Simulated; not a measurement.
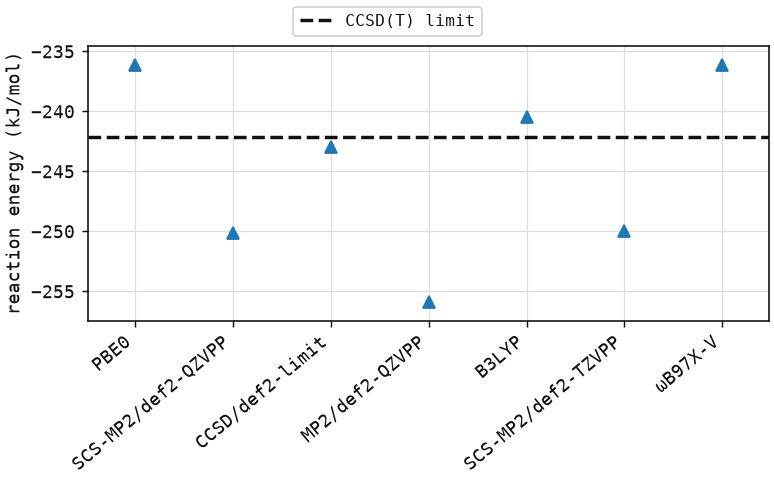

Electronic reaction energy of BSiH₅SeS (SB[SiH2][SeH]) + NH₃S (NS) → BH₃S₂ (SBS) + SiNH₅Se (N[SiH2][SeH]) (SMILES in brackets) at several levels (functionals in def2-TZVPP unless a basis is named), isolated molecules at PBE0-D4 triple-zeta geometries, minima by their frequencies, no zero-point or thermal terms. The line is frozen-core CCSD(T) at the basis limit (MP2 extrapolated from triple and quadruple zeta, plus CCSD(T) less MP2 in a smaller set). No dispersion term is added to PBE0 and B3LYP. The distance of SCS-MP2/def2-QZVPP, MP2/def2-QZVPP and SCS-MP2/def2-TZVPP to the limit includes basis error.

What range do the values span, the line included?

From −255.9 kJ/mol (MP2/def2-QZVPP) to −236.1 kJ/mol (PBE0).

What do zero-point energy and temperature add?

Zero-point change 1.2 kJ/mol; at 298.15 K and 1 bar the CCSD(T) limit plus thermal terms gives an enthalpy of reaction of −241.9 and a free energy of −240.5 kJ/mol (harmonic PBE0-D4 modes, ideal gas).

Known limits of this run: no scalar relativity up to krypton; outer-core shells are correlated without core-valence functions, which makes the correlated values less sure; one conformer of each flexible molecule.
